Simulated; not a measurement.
# PbO (model cell, started as CsCl type): a soft mode frozen in, part 2 of 3

Wanted: the energy along a soft mode of PbO (model cell, started as CsCl type) and the structure at the end.

DFT LDA, scalar-relativistic, plane waves, PAW.

So far, highest frequency on the path or at a solved wavevector (cm⁻¹): step 2 (phonons on a q mesh) 384. Also lowest frequency on the path (cm⁻¹): step 2 -208.

The structure was built from a prototype and need not be the compound's stable phase.

## (5) Energy along the mode, all amplitudes (two of the runs are shown above)

An imaginary frequency means negative curvature, so the energy should fall and then rise again as anharmonic terms take over.

Numbers from this step:

```
depth at the lowest point sampled  : 13.56 meV/atom
largest atomic shift at that point : 0.22 Å
```

Table of energy from the parent by largest atomic shift:

| largest atomic shift (Å) | energy from the parent (meV/atom) |
| --- | --- |
| 0.000 | 0 |
| 0.040 | -0.844 |
| 0.080 | -3.13 |
| 0.140 | -7.93 |
| 0.220 | -13.6 |
| 0.320 | -11.8 |
| 0.450 | 21.3 |

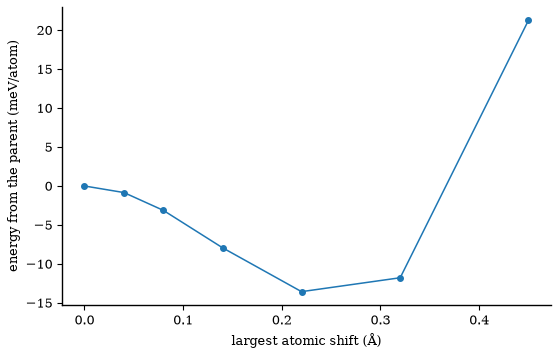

Energy from the parent against largest atomic shift.

Displacement at unit largest shift by atom:

```csv
atom,x (Å),y (Å),z (Å),size
Pb1,0.000,-0.041,-0.041,0.058
Pb2,0.000,0.041,0.041,0.058
O3,0.000,0.707,0.707,1.000
O4,0.000,-0.707,-0.707,1.000
```

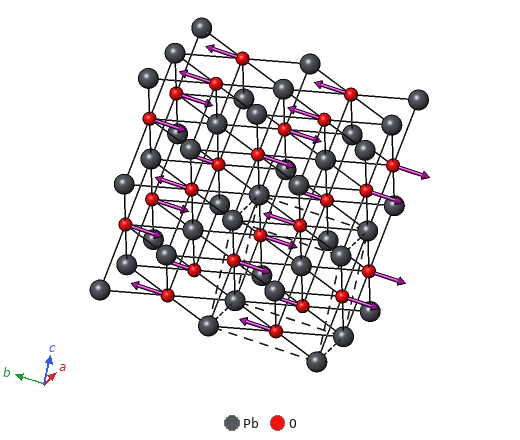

Displacement at unit largest shift as arrows, the longest 1.000 Å. 2×2×2 cells are drawn. Some periodic images of atoms are drawn too.

The lowest of the steps tried is at 0.22 Å, 13.6 meV/atom below the parent; the bottom of the well need not coincide with a step.

## (6) Relaxing from the distorted cell

Starting from the lowest point found, all atoms and the cell are let go, so that strain and other modes of the same symmetry can join in.

Contents of input.yaml:

```yaml
crystal:
  lattice:
    - [-3.1241775346, 0.0, 0.0]
    - [0.0, -3.1241775346, -3.1241775346]
    - [0.0, -3.1241775346, 3.1241775346]
  atoms:
    - { symbol: Pb, position: [0.0, 0.5028758076, 0.5] }
    - { symbol: Pb, position: [0.0, 0.9971241924, 0.0] }
    - { symbol: O, position: [0.5, -0.0497934225, 0.5] }
    - { symbol: O, position: [0.5, 0.5497934225, 0.0] }
kpoints:
  mp_grid: { grid: [10, 8, 8] }
hamiltonian:
  xc: lda
scf:
  occupations: { method: fixed }
output:
  forces: true
  stress: true
  eigenvalues: true
relax:
  adjacent_minimum: "off"
  f_tol: 0.002
  max_steps: 120
  cell: { stress_tol: 0.03 }
```

Command:

```console
$ dft run input.yaml --threads 4 --pin off --max-ram 7168MiB --backend cpu --events-out ev --progress --plain --runs-dir out
```

Numbers of over 12 decimals in the logs are rounded to 6 here.

Log:

```text
[...]
Crystal: 4 atoms, lattice volume = 60.987 Å³
Basis set: ecut = 420 eV, 1195 PW (Γ)
Bands: 24, of which v1, the nominal top of the filled ones, is band 20 counted from 1 (19 counted from 0)
Symmetry: 8 space group operations
[...]
k-points: 150 of 640
[...]
SCF iter   1: F=—  HF=-24312.820449 eV  |F-HF|=—  |Δ(HF+E_count)|=         —  Δρ=1.51e-2  dr2=1.34e-1  ethr=1.77e-3  ⟨swp⟩=5.0  Hψ=14423  notcnv=0  defer=273
[...]
SCF iter   6: F=-24312.790887 eV  HF=-24312.790887 eV  |F-HF|=2.26e-8  |Δ(HF+E_count)|=   3.11e-7  Δρ=1.13e-5  dr2=6.95e-8  ethr=2.50e-10  ⟨swp⟩=9.2  Hψ=21511  notcnv=0
SCF 1 converged in 6 iterations: F = -24312.790887 eV  dr2 = 6.95e-8
[...]
relax step   1: F+E_penalty+E_count = -24312.79088692 eV  Δ(F+E_penalty+E_count) = +0.000e0 eV  max|allowed force component| = 2.421e-1 eV/Å  Δτ_max = 0.0000 Å  P = +1.003 GPa  Ω = 60.987 Å³  (6 SCF iters, dr2 threshold 1.00e-7 eV, accepted)
Crystal: 4 atoms, lattice volume = 64.192 Å³
Basis set: ecut = 420 eV, 1235 PW (Γ)
[...]
SCF iter   6: F=-24312.627115 eV  HF=-24312.627115 eV  |F-HF|=2.10e-8  |Δ(HF+E_count)|=   1.12e-6  Δρ=1.75e-5  dr2=1.85e-7  ethr=1.00e-9  ⟨swp⟩=8.9  Hψ=24787  notcnv=0
SCF 2 converged in 6 iterations: F = -24312.627115 eV  dr2 = 1.85e-7
relax step   2: F+E_penalty+E_count = -24312.62711468 eV  Δ(F+E_penalty+E_count) = +1.638e-1 eV  max|allowed force component| = 6.767e-1 eV/Å  Δτ_max = 0.1579 Å  P = -0.965 GPa  Ω = 64.192 Å³  energy of the carried Pulay correction = -1.077e-2 eV  (6 SCF iters, dr2 threshold 4.00e-7 eV, rejected (line search))
Crystal: 4 atoms, lattice volume = 62.553 Å³
Basis set: ecut = 420 eV, 1219 PW (Γ)
[...]
SCF iter   9: F=-24312.822017 eV  HF=-24312.822017 eV  |F-HF|=1.82e-11  |Δ(HF+E_count)|=  7.28e-12  Δρ=1.08e-7  dr2=6.46e-12  ethr=1.00e-12  ⟨swp⟩=10.6  Hψ=24346  notcnv=0
the search or the solves at the SCF's close seem to have found levels that the self-consistency loop had missed (the run counts 1). By its estimate they hold under 1e-12 electrons; where the run keeps them, the occupations were computed again with them
SCF 3 converged in 9 iterations: F = -24312.822017 eV  dr2 = 6.46e-12
relax step   3: F+E_penalty+E_count = -24312.82201742 eV  Δ(F+E_penalty+E_count) = -3.113e-2 eV  max|allowed force component| = 1.434e-1 eV/Å  Δτ_max = 0.0432 Å  P = -0.832 GPa  Ω = 62.553 Å³  energy of the carried Pulay correction = -5.332e-3 eV  (9 SCF iters, accepted)
[... from here on, the SCF cycles and remarks between the steps are left out ...]
relax step   4: F+E_penalty+E_count = -24312.84111489 eV  Δ(F+E_penalty+E_count) = -1.910e-2 eV  max|allowed force component| = 1.237e-1 eV/Å  Δτ_max = 0.0430 Å  P = -0.156 GPa  Ω = 62.881 Å³  energy of the carried Pulay correction = -6.433e-3 eV  (6 SCF iters, dr2 threshold 4.00e-7 eV, accepted)
relax step   5: F+E_penalty+E_count = -24312.85443827 eV  Δ(F+E_penalty+E_count) = -1.332e-2 eV  max|allowed force component| = 7.669e-2 eV/Å  Δτ_max = 0.0986 Å  P = +0.190 GPa  Ω = 64.058 Å³  energy of the carried Pulay correction = -1.033e-2 eV  (7 SCF iters, dr2 threshold 4.00e-7 eV, accepted)
relax step   6: F+E_penalty+E_count = -24312.85694051 eV  Δ(F+E_penalty+E_count) = -2.502e-3 eV  max|allowed force component| = 3.472e-2 eV/Å  Δτ_max = 0.0127 Å  P = -0.185 GPa  Ω = 63.797 Å³  energy of the carried Pulay correction = -9.475e-3 eV  (5 SCF iters, dr2 threshold 4.00e-7 eV, accepted)
relax step   7: F+E_penalty+E_count = -24312.85807800 eV  Δ(F+E_penalty+E_count) = -1.137e-3 eV  max|allowed force component| = 1.657e-3 eV/Å  Δτ_max = 0.0068 Å  P = +0.050 GPa  Ω = 63.605 Å³  energy of the carried Pulay correction = -8.840e-3 eV  (5 SCF iters, dr2 threshold 4.00e-7 eV, accepted)
relax step   8: F+E_penalty+E_count = -24312.85794456 eV  Δ(F+E_penalty+E_count) = +1.334e-4 eV  max|allowed force component| = 3.109e-5 eV/Å  Δτ_max = 0.0007 Å  P = -0.005 GPa  Ω = 63.653 Å³  energy of the carried Pulay correction = -8.998e-3 eV  (4 SCF iters, dr2 threshold 2.85e-8 eV, accepted)
relax step   9: F+E_penalty+E_count = -24312.88045460 eV  Δ(F+E_penalty+E_count) = -2.251e-2 eV  max|allowed force component| = 8.867e-4 eV/Å  Δτ_max = 0.0000 Å  P = +0.438 GPa  Ω = 63.653 Å³  stress off target by 1.12e0 GPa  SCF on the basis re-selected at this cell (its energy is not comparable with the rows above)  (7 SCF iters)
relax step  10: F+E_penalty+E_count = -24312.87756527 eV  Δ(F+E_penalty+E_count) = +2.889e-3 eV  max|allowed force component| = 6.406e-2 eV/Å  Δτ_max = 0.0245 Å  P = -0.762 GPa  Ω = 65.257 Å³  energy of the carried Pulay correction = -5.686e-3 eV  (6 SCF iters, dr2 threshold 4.00e-7 eV, accepted)
relax step  11: F+E_penalty+E_count = -24312.88351502 eV  Δ(F+E_penalty+E_count) = -5.950e-3 eV  max|allowed force component| = 1.675e-2 eV/Å  Δτ_max = 0.0226 Å  P = +0.104 GPa  Ω = 64.751 Å³  energy of the carried Pulay correction = -3.746e-3 eV  (6 SCF iters, dr2 threshold 4.00e-7 eV, accepted)
relax step  12: F+E_penalty+E_count = -24312.88389502 eV  Δ(F+E_penalty+E_count) = -3.800e-4 eV  max|allowed force component| = 1.110e-3 eV/Å  Δτ_max = 0.0063 Å  P = -0.019 GPa  Ω = 64.711 Å³  energy of the carried Pulay correction = -3.605e-3 eV  (5 SCF iters, dr2 threshold 8.14e-8 eV, accepted)
relax step  13: F+E_penalty+E_count = -24312.88406792 eV  Δ(F+E_penalty+E_count) = -1.729e-4 eV  max|allowed force component| = 3.924e-4 eV/Å  Δτ_max = 0.0012 Å  P = +0.002 GPa  Ω = 64.666 Å³  energy of the carried Pulay correction = -3.442e-3 eV  (5 SCF iters, dr2 threshold 2.96e-9 eV, accepted)
relax step  14: F+E_penalty+E_count = -24312.88945070 eV  Δ(F+E_penalty+E_count) = -5.383e-3 eV  max|allowed force component| = 4.047e-4 eV/Å  Δτ_max = 0.0000 Å  P = +0.049 GPa  Ω = 64.666 Å³  stress off target by 2.64e-1 GPa  SCF on the basis re-selected at this cell (its energy is not comparable with the rows above)  (7 SCF iters)
relax step  15: F+E_penalty+E_count = -24312.88944301 eV  Δ(F+E_penalty+E_count) = +7.684e-6 eV  max|allowed force component| = 1.490e-3 eV/Å  Δτ_max = 0.0052 Å  P = +0.028 GPa  Ω = 64.869 Å³  energy of the carried Pulay correction = -6.492e-4 eV  (5 SCF iters, dr2 threshold 1.74e-7 eV, accepted)
relax step  16: F+E_penalty+E_count = -24312.88929007 eV  Δ(F+E_penalty+E_count) = +1.529e-4 eV  max|allowed force component| = 2.197e-3 eV/Å  Δτ_max = 0.0011 Å  P = -0.015 GPa  Ω = 64.917 Å³  energy of the carried Pulay correction = -8.095e-4 eV  (4 SCF iters, dr2 threshold 1.08e-8 eV, accepted)
relax step  17: F+E_penalty+E_count = -24312.88929984 eV  Δ(F+E_penalty+E_count) = -9.768e-6 eV  max|allowed force component| = 9.166e-5 eV/Å  Δτ_max = 0.0002 Å  P = +0.000 GPa  Ω = 64.915 Å³  energy of the carried Pulay correction = -8.012e-4 eV  (5 SCF iters, dr2 threshold 3.02e-10 eV, accepted)
relax step  18: F+E_penalty+E_count = -24312.89023705 eV  Δ(F+E_penalty+E_count) = -9.372e-4 eV  max|allowed force component| = 4.128e-5 eV/Å  Δτ_max = 0.0000 Å  P = +0.006 GPa  Ω = 64.915 Å³  stress off target by 6.60e-2 GPa  SCF on the basis re-selected at this cell (its energy is not comparable with the rows above)  (6 SCF iters)
relax step  19: F+E_penalty+E_count = -24312.89013959 eV  Δ(F+E_penalty+E_count) = +9.747e-5 eV  max|allowed force component| = 2.881e-4 eV/Å  Δτ_max = 0.0011 Å  P = +0.001 GPa  Ω = 64.962 Å³  energy of the carried Pulay correction = -1.462e-4 eV  (5 SCF iters, dr2 threshold 1.09e-8 eV, accepted)
[...]
SCF iter   6: F=-24312.890291 eV  HF=-24312.890291 eV  |F-HF|=0.00e0  |Δ(HF+E_count)|=  3.64e-12  Δρ=1.07e-7  dr2=2.69e-12  ethr=1.00e-12  ⟨swp⟩=5.6  Hψ=17010  notcnv=0
SCF 20 converged in 6 iterations: F = -24312.890291 eV  dr2 = 2.69e-12
relax step  20: F+E_penalty+E_count = -24312.89029113 eV  Δ(F+E_penalty+E_count) = -1.515e-4 eV  max|allowed force component| = 2.644e-4 eV/Å  Δτ_max = 0.0000 Å  P = +0.002 GPa  Ω = 64.962 Å³  stress off target by 2.64e-2 GPa  SCF on the basis re-selected at this cell (its energy is not comparable with the rows above)  (6 SCF iters)
[...]
SCF converged after 6 iterations
Free energy (F): -24312.890291 eV
[...]
Internal energy: -24312.890291 eV  (E = F + TS)
E sigma→0 (E₀):  -24312.890291 eV
Fermi energy:    11.053805 eV
[...]
--- Forces (eV/Å), atoms counted from 1 ---
  atom   1  Pb     0.00000000    -0.00013033    -0.00013033
  atom   2  Pb    -0.00000000     0.00013033     0.00013033
  atom   3  O     -0.00000000     0.00026437     0.00026437
  atom   4  O      0.00000000    -0.00026437    -0.00026437
  max |Σ_I F_I| component: 6.94e-18 eV/Å
--- Stress (GPa, compression-positive) ---
       -0.005912      -0.000000       0.000000
       -0.000000       0.005328       0.021114
        0.000000       0.021114       0.005328
  P = ⅓ Tr σ = 0.0016 GPa (0.016 kbar)
--- Band table (eV; the first three rows and the last of 150) ---
  k-point 0: bands = [... 16 lower, 8.8889, 9.0002, 9.8368, 9.9684, 13.8705, 15.3034, 18.9599, 18.9904]
  k-point 1: bands = [... 16 lower, 8.9546, 9.2869, 9.7897, 9.8372, 13.9107, 15.1359, 18.2757, 18.3497]
  k-point 2: bands = [... 16 lower, 9.1325, 9.3908, 9.8208, 9.9468, 14.0050, 14.7494, 17.1120, 17.1567]
  k-point 149: bands = [... 16 lower, 7.0410, 7.0410, 9.9361, 9.9361, 14.2219, 14.2219, 15.2324, 15.2324]
--- Relaxed structure (16 steps of the walk, 15 accepted, 4 SCFs on fresh bases) ---
  F+E_penalty+E_count = -24312.89029113 eV   max|allowed force component| = 2.644e-4 eV/Å   (the final SCF, on the basis selected at the relaxed cell)
  cell:  # Å, volume = 64.9617 Å³
    - [-3.058410, 0, 0]
    - [0, -3.524501, -3.524501]
    - [0, -3.013242, 3.013242]
  atoms:
    - { symbol: Pb, position: [0, 0.522728, 0.5] }
    - { symbol: Pb, position: [0, 0.977272, 0.0] }
    - { symbol: O, position: [0.5, -0.091439, 0.500000] }
    - { symbol: O, position: [0.5, 0.591439, 0.0] }
```

Run time: 57 s. Hardware: 4 threads of Arm Neoverse V2, shared host; peak memory 0.51 GiB.

Step by step:

| step | energy less that of the first step (eV) | largest force component (eV/Å) | pressure (GPa) | volume (Å³) |
| --- | --- | --- | --- | --- |
| 1 | 0.0000 | 0.2421 | 1.00 | 60.99 |
| 2 | 0.1638 | 0.6767 | -0.96 | 64.19 |
| 3 | -0.0311 | 0.1434 | -0.83 | 62.55 |
| 4 | -0.0502 | 0.1237 | -0.16 | 62.88 |
| 5 | -0.0636 | 0.0767 | 0.19 | 64.06 |
| 6 | -0.0661 | 0.0347 | -0.19 | 63.80 |
| 7 | -0.0672 | 0.0017 | 0.05 | 63.60 |
| 8 | -0.0671 | 0.0000 | 0.00 | 63.65 |
| 9* | -0.0896 | 0.0009 | 0.44 | 63.65 |
| 10 | -0.0867 | 0.0641 | -0.76 | 65.26 |
| 11 | -0.0926 | 0.0168 | 0.10 | 64.75 |
| 12 | -0.0930 | 0.0011 | -0.02 | 64.71 |
| 13 | -0.0932 | 0.0004 | 0.00 | 64.67 |
| 14* | -0.0986 | 0.0004 | 0.05 | 64.67 |
| 15 | -0.0986 | 0.0015 | 0.03 | 64.87 |
| 16 | -0.0984 | 0.0022 | -0.01 | 64.92 |
| 17 | -0.0984 | 0.0001 | 0.00 | 64.91 |
| 18* | -0.0994 | 0.0000 | 0.01 | 64.91 |
| 19 | -0.0993 | 0.0003 | 0.00 | 64.96 |
| 20* | -0.0994 | 0.0003 | 0.00 | 64.96 |

Relaxation steps marked * repeat the geometry before them on a plane-wave basis chosen anew for their cell, so energy and pressure can jump there. Relaxation step 2 was tried and not accepted.

The run keeps the 8 symmetry operations that it works with, so distortions that break them were not tested.

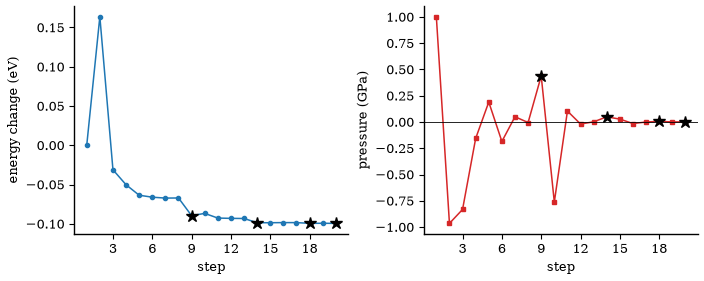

Energy and pressure along the relaxation. Stars mark steps on a basis chosen anew.

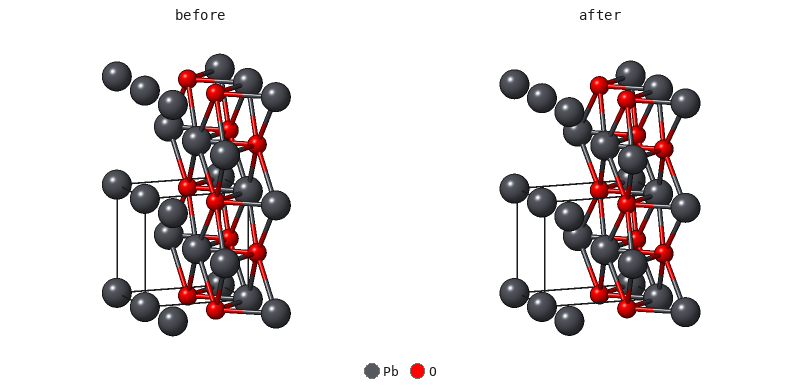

Before and after, at one scale. Bonds to atoms that aren't drawn are left out.

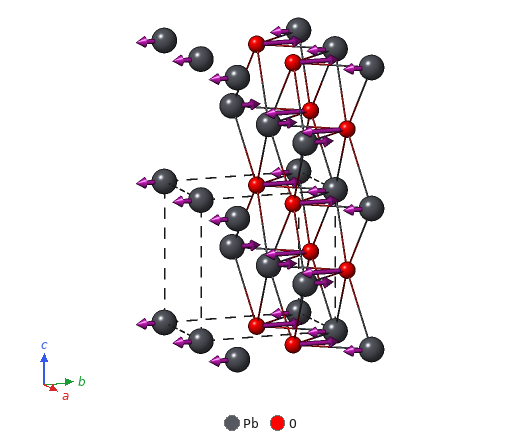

Displacements in the relaxation, exaggerated, measured against the changing cell; the longest in the cell stands for 0.21 Å. Bonds to atoms that aren't drawn are left out. 2×1×2 cells are drawn. Some periodic images of atoms are drawn too.

| cell as run | before | after | change |
| --- | --- | --- | --- |
| a (Å) | 3.124 | 3.058 | -2.1 % |
| b (Å) | 4.418 | 4.984 | +12.8 % |
| c (Å) | 4.418 | 4.261 | -3.6 % |
| volume (Å³/atom) | 15.25 | 16.24 | +6.5 % |

The atoms that moved most (Å, as changes of fractional coordinates times the final cell):

```
atom     dx      dy      dz  length
  O3  0.000   0.147   0.147   0.208
  O4  0.000  -0.147  -0.147   0.208
 Pb1  0.000  -0.070  -0.070   0.099
 Pb2  0.000   0.070   0.070   0.099
```

Final coordinates:

```xyz
4
Lattice="-3.0584 0.0000 0.0000 0.0000 -3.5245 -3.5245 0.0000 -3.0132 3.0132" Properties=species:S:1:pos:R:3 pbc="T T T"
Pb    0.0000   -3.3490   -0.3357
Pb    0.0000   -3.4444   -3.4444
O    -1.5292   -1.1843    1.8289
O    -1.5292   -2.0845   -2.0845
```

Numbers from this step:

```
pressure        : 0.001582 GPa
volume per atom : 16.24 Å³
```

The distorted start has space group Pmma; the relaxation ends in Pmma.

## (7) The new phase in its own primitive cell

The relaxed structure is symmetrised, reduced to its primitive cell and relaxed tightly, as its phonons need.

Contents of input.yaml:

```yaml
crystal:
  lattice:
    - [4.2613671217, 0.0, 0.0]
    - [0.0, 3.0584097218, 0.0]
    - [0.0, 0.0, 4.9843970436]
  atoms:
    - { symbol: Pb, position: [0.25, 0.0, 0.2727276761] }
    - { symbol: Pb, position: [0.75, 0.0, 0.7272723239] }
    - { symbol: O, position: [0.25, 0.5, 0.6585607896] }
    - { symbol: O, position: [0.75, 0.5, 0.3414392104] }
kpoints:
  mp_grid: { grid: [10, 14, 8] }
hamiltonian:
  xc: lda
scf:
  occupations: { method: fixed }
output:
  forces: true
  stress: true
  eigenvalues: true
relax:
  adjacent_minimum: "off"
  f_tol: 0.001
  max_steps: 60
  cell: { stress_tol: 0.01 }
```

Log:

```text
[...]
Crystal: 4 atoms, lattice volume = 64.962 Å³
Basis set: ecut = 420 eV, 1261 PW (Γ)
Bands: 24, of which v1, the nominal top of the filled ones, is band 20 counted from 1 (19 counted from 0)
Symmetry: 8 space group operations
[...]
k-points: 240 of 1120
[...]
--- Relaxed structure (8 steps of the walk, 7 accepted, 2 SCFs on fresh bases) ---
[...]
cell:  # Å, volume = 65.0085 Å³
    - [4.255656, 0.0, 0.0]
    - [0.0, 3.057170, 0.0]
    - [0.0, 0.0, 4.996711]
  atoms:
    - { symbol: Pb, position: [0.25, 0.0, 0.272793] }
    - { symbol: Pb, position: [0.750000, 0.0, 0.727207] }
    - { symbol: O, position: [0.25, 0.5, 0.657989] }
    - { symbol: O, position: [0.750000, 0.5, 0.342011] }
[key lines of the parts left out:]
SCF converged after 6 iterations
Free energy (F): -24312.891661 eV
Fermi energy:    11.056314 eV
P = ⅓ Tr σ = 0.0010 GPa (0.010 kbar)
```

Elapsed: 45 s, on 4 threads; peak memory 0.59 GiB; 2.9 min of CPU time.

Step by step:

```csv
step,energy less that of the first step (eV),largest force component (eV/Å),pressure (GPa),volume (Å³)
1,0.0000,0.0065,-0.01,64.96
2,0.0000,0.0418,-0.05,64.93
3,0.0000,0.0011,0.00,64.96
4,0.0001,0.0023,-0.01,65.00
5,0.0001,0.0025,0.03,64.99
6,0.0001,0.0011,0.01,64.99
7,0.0001,0.0001,0.00,65.00
8*,-0.0001,0.0001,0.00,65.00
9,0.0000,0.0001,0.00,65.01
10*,-0.0001,0.0001,0.00,65.01
```

Relaxation steps marked * repeat the geometry before them on a plane-wave basis chosen anew for their cell, so energy and pressure can jump there. Relaxation step 2 was tried and not accepted.

The run keeps the 8 symmetry operations that it works with, so distortions that break them were not tested.

```
conventional cell, symmetrised  before  after  change
                         a (Å)   4.261  4.256  -0.1 %
                         b (Å)   3.058  3.057  -0.0 %
                         c (Å)   4.984  4.997  +0.2 %
              volume (Å³/atom)   16.24  16.25  +0.1 %
```

The relaxed structure:

```cif
data_structure
_symmetry_space_group_name_H-M 'P 1'
_symmetry_Int_Tables_number 1
_cell_length_a 4.2557
_cell_length_b 3.0572
_cell_length_c 4.9967
_cell_angle_alpha 90.000
_cell_angle_beta 90.000
_cell_angle_gamma 90.000
_cell_volume 65.01
loop_
_atom_site_label
_atom_site_type_symbol
_atom_site_fract_x
_atom_site_fract_y
_atom_site_fract_z
_atom_site_occupancy
Pb1 Pb 0.25000 0.00000 0.27279 1
Pb2 Pb 0.75000 0.00000 0.72721 1
O3 O 0.25000 0.50000 0.65799 1
O4 O 0.75000 0.50000 0.34201 1
```

This step gave:

| Item | Value |
| --- | --- |
| pressure | 0.001032 GPa |
| volume per atom | 16.25 Å³ |

The largest force component left is 0.071 meV/Å and the pressure is 0.001 GPa, within the tolerances set. The cell now holds 16.25 Å³/atom.

[end of part 2 of 3]

[Logs are printed without paths, hosts, clocks, repeated set-up lines and the standing remarks that a program may print on its own settings, such as how far it seeks lower states.]

[Hosts, paths, dates, database ids (printed as entryN), source tags and the programs' standing remarks are cut or masked in the printed files.]
